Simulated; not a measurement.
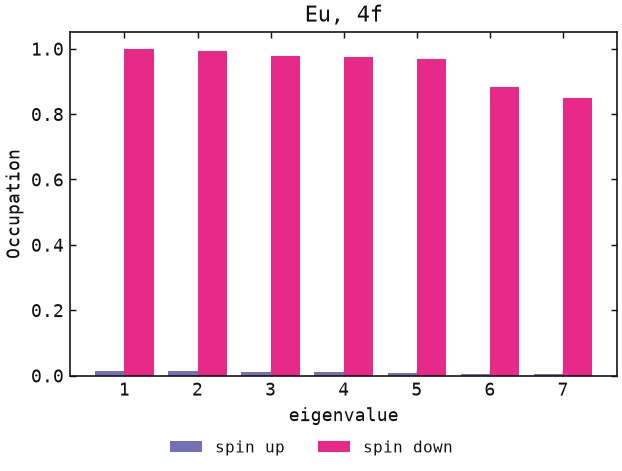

Eigenvalues of the local occupation matrix of the f shell (Löwdin-orthogonalised atomic projectors).

Structure: La3EuNi20 (alloy), 24 atoms in the cell.

Level of theory: DFT PBEsol, scalar-relativistic, plane waves, PAW, spin-polarised, one k point, Γ, 420 eV cutoff.

Question: What configuration do these occupations show?

Answer: Counting eigenvalues over 0.6 as filled, Eu has 7 filled f states (f⁷), 0 up and 7 down; the eigenvalues sum to 6.7.

The run may have settled in a state above the lowest, so this need not be the ground state. The atoms aren't at rest in this cell (largest force 0.6 eV/Å), so the relaxed material can differ. Some starting moments didn't survive the run. The k mesh is coarse for this system. Spin-orbit coupling is left out, which matters for Eu. Open shells can settle in several states, and this one need not be the lowest.

Cost: a run of the PBEsol single point behind this (24 atoms in its input) took 11 s (wall time) on 8 threads of Arm Neoverse V2, with a peak memory of 0.92 GiB. The host was shared, so the time is rough. The program was a development build.
